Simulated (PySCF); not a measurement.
## Electronic structure of C$_{3}$H$_{9}$AlF$_{3}$N (SMILES [CH3][Al-]([CH3])([NH3+])[C](F)(F)F) in real space

```xyz
17

C    -0.5558    2.1116   -0.1566
Al    0.2635    0.3395    0.1858
C     2.0655   -0.3294    0.6669
N    -0.1813   -0.6897   -1.5614
C    -1.1650   -0.9052    1.0913
F    -2.3460   -0.7544    0.3886
F    -1.5353   -0.9268    2.3869
F    -0.8094   -2.2104    0.8037
H    -1.6505    2.0593   -0.1872
H    -0.2379    2.5821   -1.0931
H    -0.3119    2.8302    0.6317
H     2.0808   -1.4157    0.8121
H     2.4089    0.1024    1.6126
H     2.8475   -0.0981   -0.0628
H     0.2997   -0.4111   -2.4124
H    -1.1847   -0.5932   -1.7175
H     0.0048   -1.6791   -1.3985
```

Geometry: GFN2-xTB.

These are results of PBE0/pcSseg-1, SCF density, gas phase, non-relativistic in PySCF 2.14.0, not measurements.

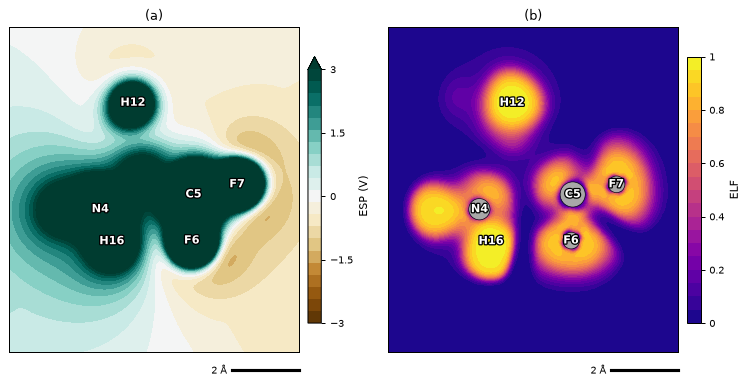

Figure 1. (a) electrostatic potential; (b) ELF on the plane of atoms F6, C5 and F7. Grey discs cover the atomic cores in the ELF map.

Question: Describe what can be read from this map.

Answer:
- The section cuts through N, C, F and H sites.
- C–F (1.35 Å): the ELF peaks at about 0.85 between the atoms (a polar covalent bond).
- N–H (1.02 Å): the ELF climbs to about 1 towards the hydrogen, as it does in any bond to H (a covalent bond by its length).
- The ELF also peaks beside F6 and F7, away from the bonds: lone-pair regions.
- In this plane, outside the dense part of the molecule, the potential is most negative (−1.3 V) near F6.

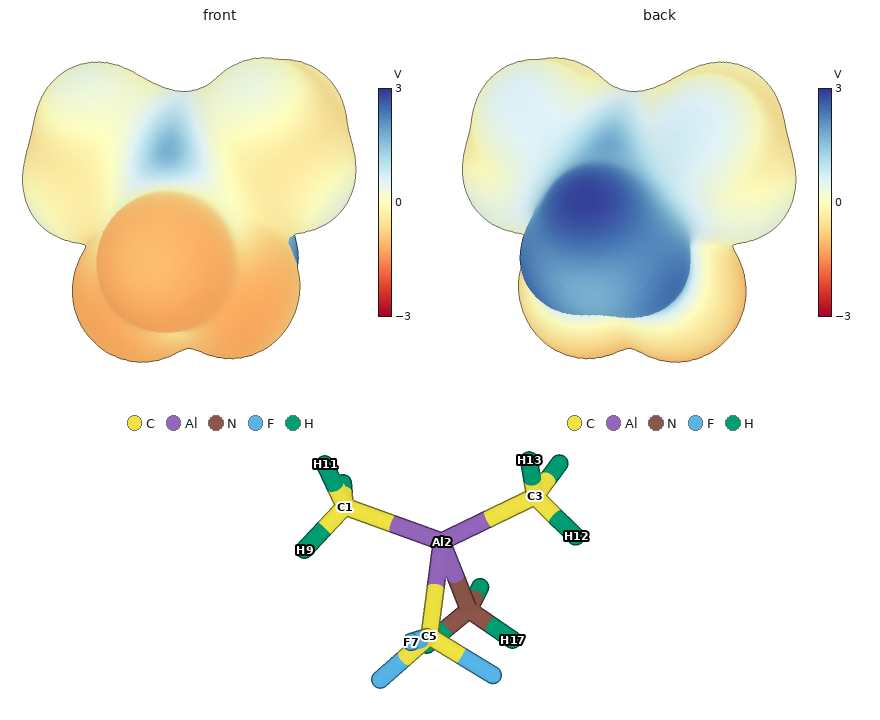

Figure 2. The electrostatic potential painted on the density surface at 0.002 e/bohr³, seen from the front and from behind; red is negative and blue positive. The bare structure is drawn below in the same view.

Question: Describe the electrostatic potential map.

Answer: The most negative region (about −1.2 V) lies over F6, F7 and F8, the most positive (about +2.8 V) over H15.

Cost: the PBE0/pcSseg-1 NMR shielding run behind this (17 atoms in its input) took 52 s of wall time on one thread of Arm Neoverse V1, with a peak memory of 0.84 GiB. The host was shared with other jobs.
